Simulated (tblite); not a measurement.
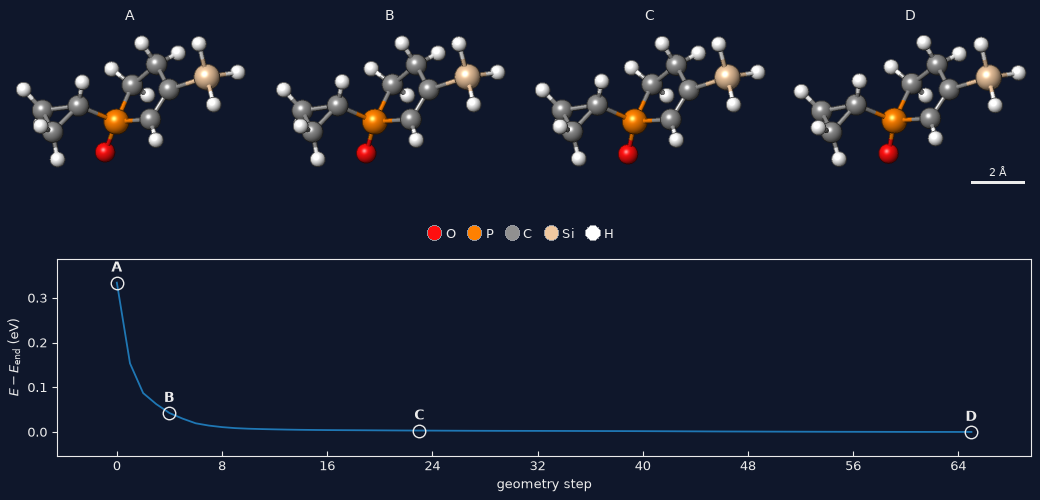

Frames of a relaxation of C7H13OPSi, marked on the history of the run. The picture is a ball-and-stick view, seen from a free direction.

Method: GFN2-xTB geometry optimisation, gas phase in tblite. 

Question: Describe the path.

Answer: The atom that moves furthest after the best rigid fit is the O atom (0.18 Å). Largest moves by element: O 0.18 Å, H 0.14 Å, C 0.11 Å, P 0.08 Å, Si 0.07 Å. Among the contacts that change: C–P 1.735 → 1.811 Å, C–Si 1.835 → 1.885 Å, C–P 1.809 → 1.844 Å, C–C 1.519 → 1.489 Å. Among the angles between lasting bonds that change: O–P–C 128.5° → 118.8°, O–P–C 106.8° → 113.6°, P–C–C 119.8° → 115.7°. The energy falls by 0.334 eV in 65 geometry steps. From step 0 to 4: the P atom moves most (0.08 Å), energy −0.292 eV. From step 4 to 23: the O atom moves most (0.10 Å), energy −0.039 eV. From step 23 to 65: H atoms move most (0.10 Å), energy −0.003 eV.

```csv
step,"E − E(0), eV"
0,0.0000
1,-0.1806
2,-0.2471
3,-0.2719
4,-0.2917
5,-0.3043
6,-0.3147
7,-0.3198
8,-0.3233
9,-0.3255
10,-0.3269
13,-0.3289
16,-0.3299
19,-0.3304
22,-0.3309
24,-0.3311
27,-0.3315
30,-0.3317
33,-0.3318
36,-0.3320
39,-0.3322
42,-0.3325
45,-0.3329
48,-0.3332
51,-0.3335
53,-0.3336
56,-0.3338
59,-0.3339
62,-0.3340
65,-0.3341
```

Timing: the GFN2-xTB geometry optimisation behind this (23 atoms in its input) took 0.72 s on one thread of Arm Neoverse V1, with a peak memory of 0.18 GiB. The host was shared with other jobs, which can slow a run.
